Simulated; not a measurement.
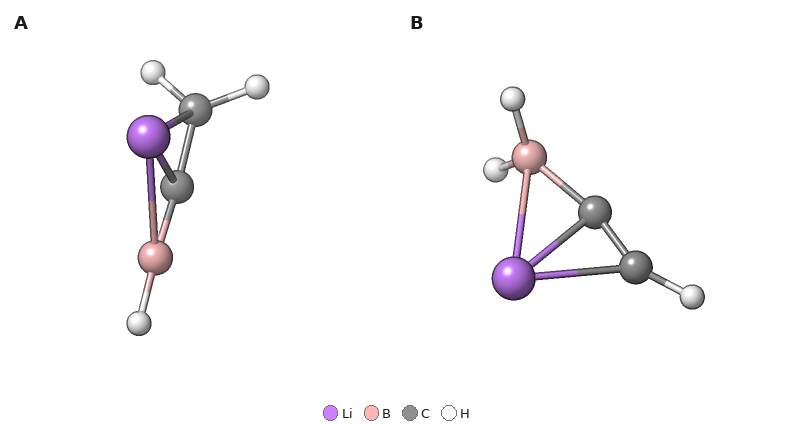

2 stationary structures of one formula. Charge 0, doublet. Geometries: PBE0-D4/def2-TZVP. Electronic energies: UHF-CCSD(T) (frozen core)/def2-TZVPP, without zero-point energy. No frequency run is at hand to confirm each as a minimum. Each is one conformer, not always the lowest.

Which structure is the most stable?

Answer. B is lowest (Cs); A lies 31.5 kJ/mol above it (Cs).

Give E(B) − E(A) in kJ/mol at these levels too: B3LYP-D4/def2-TZVPP; PBE-D4/def2-TZVPP; PBE0-D4/def2-TZVP; r2SCAN-D4/def2-TZVPP; UHF-CCSD(T) (frozen core)/def2-TZVPP; ωB97M-V/def2-TZVPP; PBE0-D4/def2-TZVPP.

| level | E(B) − E(A) (kJ/mol) |
| --- | --- |
| B3LYP-D4/def2-TZVPP | −29.8 |
| PBE-D4/def2-TZVPP | −24.4 |
| PBE0-D4/def2-TZVP | −24.9 |
| r2SCAN-D4/def2-TZVPP | −27.0 |
| UHF-CCSD(T) (frozen core)/def2-TZVPP | −31.5 |
| ωB97M-V/def2-TZVPP | −29.4 |
| PBE0-D4/def2-TZVPP | −24.4 |

The determinant isn't a pure spin state (⟨S²⟩ up to 0.90).

Timing: 14 timed runs behind this (inputs of 7 atoms) needed 2.1 to 46 s of wall time each (median 4 s), on 2 threads of Intel Xeon Platinum 8223CL. The hosts were shared, so the times are rough. The program was a development build.
